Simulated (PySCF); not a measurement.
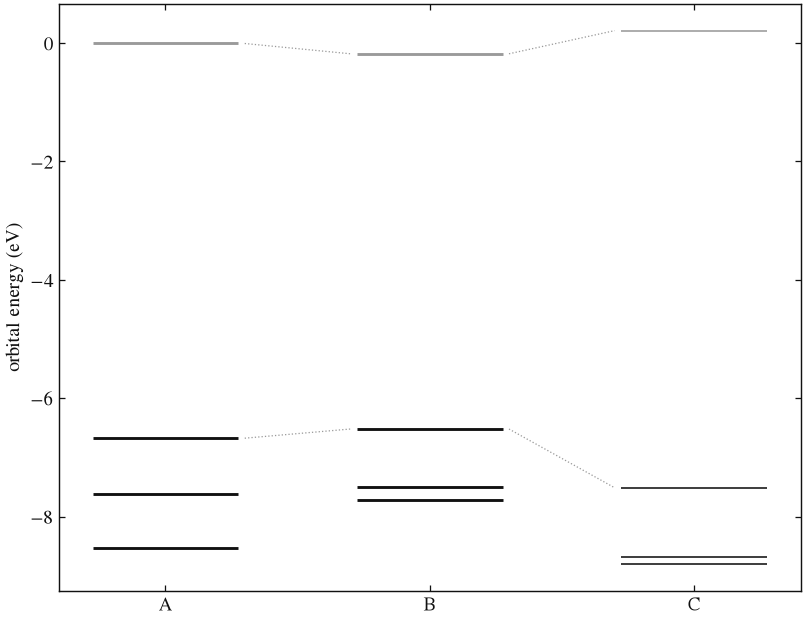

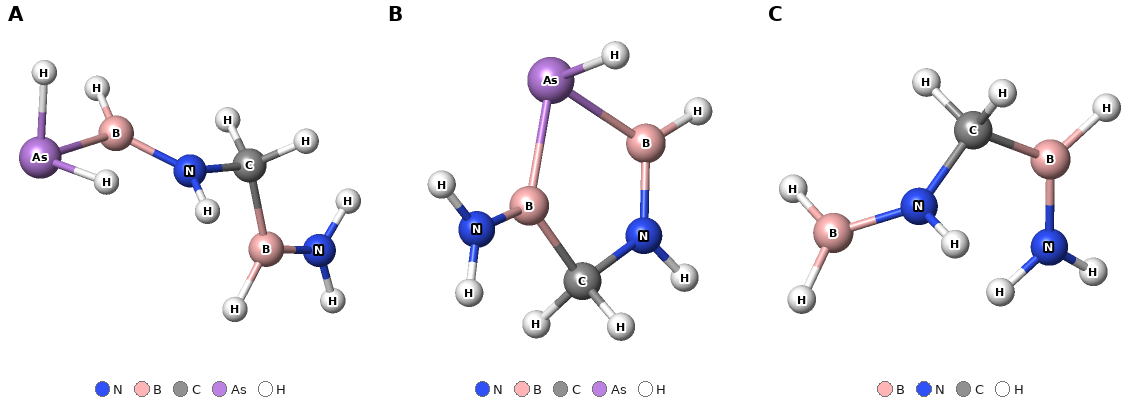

Related molecules: A is CH₉AsB₂N₂, SMILES NBCNB[AsH2]; B is CH₇AsB₂N₂, SMILES NB1CNB[AsH]1; C is CH₈B₂N₂, SMILES BNCBN. Frontier orbital energies, PBE0/def2-SVPD with PySCF 2.14.0, at a GFN2-xTB geometry (no frequency check); drawn are at most three filled levels and, in grey, the LUMO with any level within 0.03 eV of it; dotted lines join the HOMOs and the LUMOs.

Question: What does the change do to the frontier levels?

Answer: From A to B the HOMO rises by 0.16 eV and the LUMO falls by 0.17 eV, so the separation goes from 6.67 to 6.34 eV. From A to C the HOMO falls by 0.84 eV and the LUMO rises by 0.22 eV, so the separation goes from 6.67 to 7.73 eV.

Limits of at least one run: empty levels above zero depend strongly on the basis; one conformer of a flexible molecule; the tight-binding geometry is rougher than a DFT one and adds to the error.

Run times: 3 timed runs behind this (TDDFT PBE0/def2-SVPD; inputs of 13 to 15 atoms) needed 22 to 49 s of wall time each, on one thread of Arm Neoverse V1. The hosts were shared, so the times are rough.
